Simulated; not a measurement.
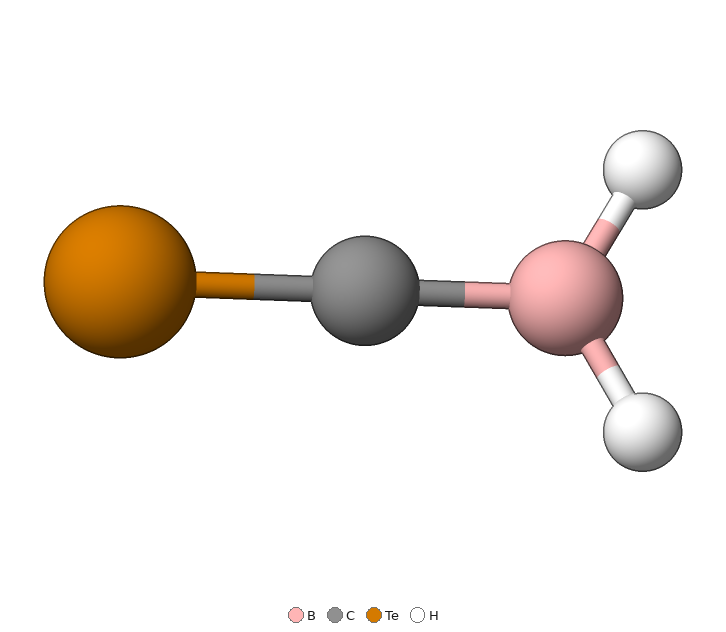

Ball-and-stick drawing of a structure.

State: charge +1, singlet. The computed structure is the end point of a PBE-D4/def2-SVP optimisation. No frequency run is at hand to confirm it as a minimum.

What does the picture show?

Formula CH2BTe(+). All atoms lie on one plane. Coordination: 1 B trigonal planar; 1 C linear.

Time and hardware: the calculation behind this (5 atoms in its input) took 12 s (wall time) on 2 threads of Intel Xeon Platinum 8259CL. The host was shared with other jobs. The program was a development build.
